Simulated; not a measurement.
# CF3: single-point calculation

System: CF3, multiplicity 2.
Method: r2SCAN/def2-SVP, UKS.

The geometry was optimised with wB97X-V/def2-SVP.

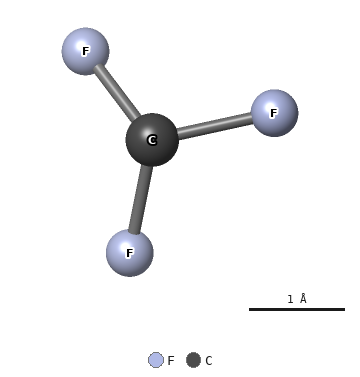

**Figure 1.** The input geometry (ball-and-stick view, seen at an oblique angle).

### Input
```yaml
crystal:
  periodic: [false, false, false]
  atoms:
    - symbol: F
      position_ang: [-0.856575, 0.039697, 0.994115]
    - symbol: C
      position_ang: [0.005436, -0.044498, 0.003142]
    - symbol: F
      position_ang: [1.171128, -0.492179, 0.418999]
    - symbol: F
      position_ang: [-0.466589, -0.779720, -0.981156]
basis:
  gaussian:
    orbitals: def2-SVP
magnetization:
  spin_polarized: true
  initial_magnetization: 1
hamiltonian:
  xc: r2scan
```

Command:
```bash
dft run run.yaml --threads 1 --pin off --max-ram 3480MiB --events-out events.jsonl --progress --plain --runs-dir runs
```

### Log
```
Functional definition: r2SCAN
  name "r2SCAN"
  parameter k0 = 0.174
  parameter k1 = 0.065
  parameter a1 = 4.9479
  exchange = r2scan_x(k0 = k0, k1 = k1, a1 = a1)
  correlation = r2scan_c
602 factors; their error is unknown
mean field evaluation 1: about -9173.4141 eV, gradient 2.1e1 eV
mean field evaluation 2: about -9171.9446 eV, gradient 3.1e1 eV
mean field evaluation 4: about -9174.6815 eV, gradient 5.7e-1 eV
mean field evaluation 8: about -9174.6438 eV, gradient 7.8e-2 eV
mean field evaluation 16: about -9174.6438 eV, gradient 1.9e-5 eV
mean field -9174.64378159 eV, -337.1619401766 hartree, gradient 1.9e-5 eV, S^2 0.752247; 0 other end points of the search recorded, 0 dependent functions left out
reference -9174.64378493 eV, -337.1619402994 hartree; 17, 16 occupied and 39, 40 virtual orbitals, 602 factors
Total energy: -9174.64378493 eV, -337.1619402994 hartree
```

### Summary

- outcome: converged
- total energy: −337.161940 hartree
- basis functions: 56
- ⟨S²⟩: 0.752
- SCF solution under orbital rotations: stable
- hardware: 1 thread of Arm Neoverse V2, 112 GiB of memory available, shared host
- wall time: 3.3 s
- peak memory: 0.12 GiB
